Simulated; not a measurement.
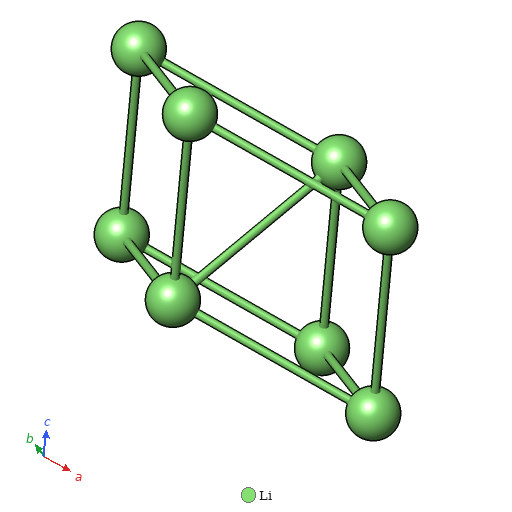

System: Li, space group Im-3m (No. 229). The picture shows the cell.

The given structure:
```
CELL_PARAMETERS angstrom
-1.71822 1.71822 1.71822
1.71822 -1.71822 1.71822
1.71822 1.71822 -1.71822
ATOMIC_POSITIONS crystal
Li 0.00000 0.00000 0.00000
```

How it was computed, with an electronic-structure code: plane-wave density functional theory, PAW datasets, Methfessel-Paxton smearing 0.2 eV: Eliashberg function alpha2F from a displaced supercell, averaged over each step of the axis. Level: PBEsol, no spin polarisation.

PAW set soft_2; wave cutoff 420 eV; k mesh 15×15×15; supercell (3, 3, 3); fine mesh 30×30×30.

Predict the Eliashberg function α²F against phonon energy.

The strongest peak lies near 38.0 meV, with others near 15.9 meV; the spectrum ends near 40.9 meV.

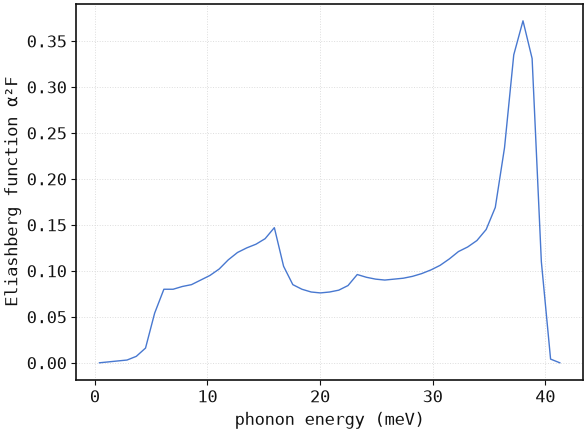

Note: not converged in the fine mesh; small supercell, couplings not converged in it; unstable phonons are left out of the sums.

Cost: the PBEsol phonon run behind this took 30 s (wall time) on 8 threads of Arm Neoverse V2, with a peak memory of 4 GiB. Command: `dft run input.yaml --threads 8 --pin off --max-ram 15360MiB --backend cpu --events-out ev --progress --plain --runs-dir out`. The host was shared, so the time is rough. The program was a development build.
